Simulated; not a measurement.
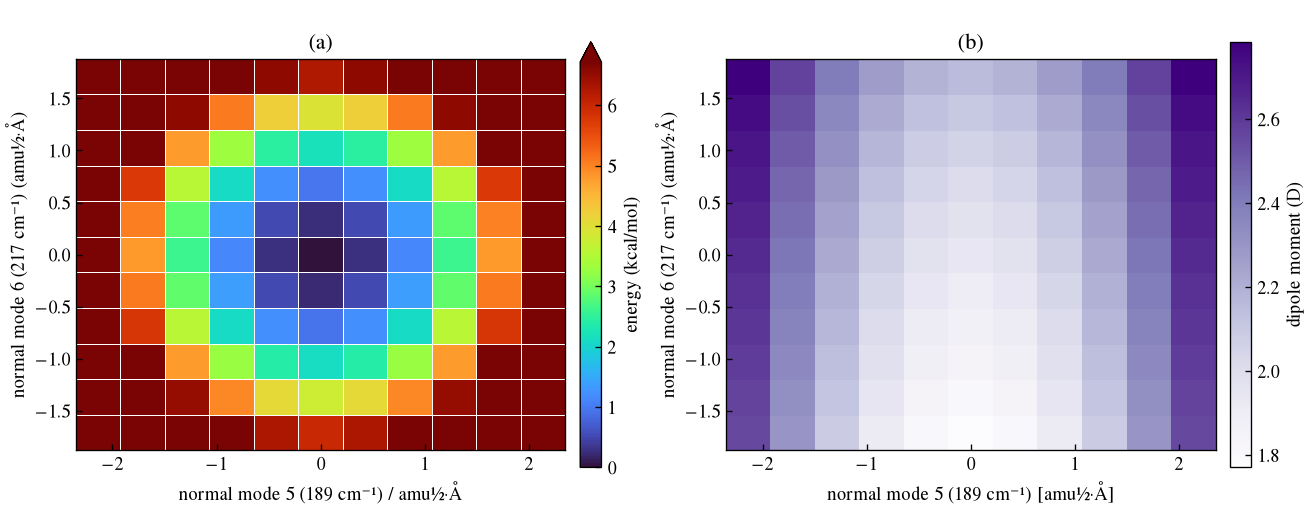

AlCl2(SMe) (CH3AlCl2S). The first coordinate is: normal mode 5 (189 cm⁻¹); the second: normal mode 6 (217 cm⁻¹). Nothing is relaxed (straight displacements along the two mass-weighted modes). Grid: 11 × 11 points. Energies: kcal/mol, counted from the lowest grid point. These are results of RKS B3LYP-D4/def2-SVP, not measurements.

Panel (a) is the energy and panel (b) the computed dipole moment on the same grid.

In the figure: one coloured cell a grid point, one colour for all values above the top of the scale.

How does the dipole moment vary over the map, and what is it at the lowest grid point?

Leaving out the highest fifth of the energies, it runs from 1.77 D at normal mode 5 (189 cm⁻¹) = 0.00 amu½·Å, normal mode 6 (217 cm⁻¹) = −1.710 amu½·Å to 2.67 D at normal mode 5 (189 cm⁻¹) = −2.14 amu½·Å, normal mode 6 (217 cm⁻¹) = 0.342 amu½·Å. At the lowest grid point, normal mode 5 (189 cm⁻¹) = 0.00 amu½·Å, normal mode 6 (217 cm⁻¹) = 0.000 amu½·Å, it is 1.94 D.

Run time: the run behind this (8 atoms in its input) took 14 min of wall time on one thread of Arm Neoverse V1. Launch command: `dft run input.yaml --threads 1 --pin off --max-ram 2560MiB --backend cpu --events-out ev --progress --plain --runs-dir out`. The host was shared, so the time is rough. The program was a development build.
